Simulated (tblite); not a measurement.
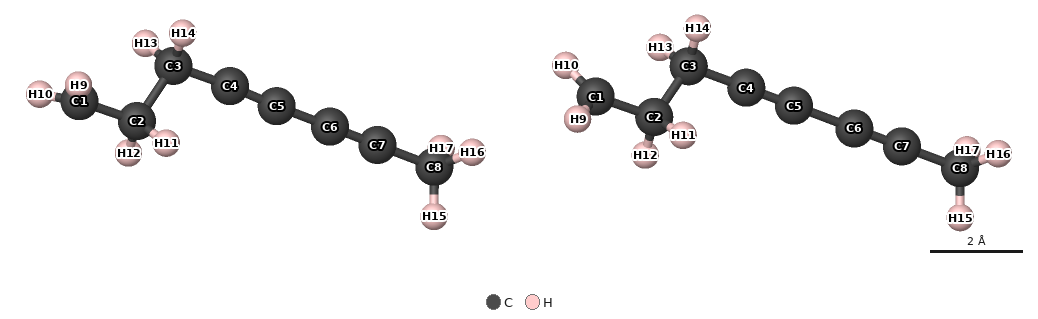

Two geometries of C₈H₉ (multiplicity 2), drawn at one scale. One is the start of a relaxation, the other its converged end. Style: ball-and-stick. Shown at a tilt.

All numbers below come from tblite, GFN2-xTB geometry optimisation, gas phase. 

> Which of the two is the end point?

The left one is the relaxed one. The energy falls by 13.8 kcal/mol in 125 geometry steps. H9 moves most after the best rigid fit: 0.86 Å. By element the largest moves are H 0.86 Å, C 0.17 Å. Some distances before and after: C5–C6 1.535 → 1.358 Å, C2–C3 1.524 → 1.566 Å, C7–C8 1.469 → 1.442 Å, C3–C4 1.462 → 1.439 Å. Among the angles between lasting bonds that change: C3–C2–H12 110.7° → 107.2°, H13–C3–H14 105.6° → 108.5°, C1–C2–H11 108.1° → 110.9°. Cost: 0.61 s on 1 thread of Arm Neoverse V2, with other jobs on the host.
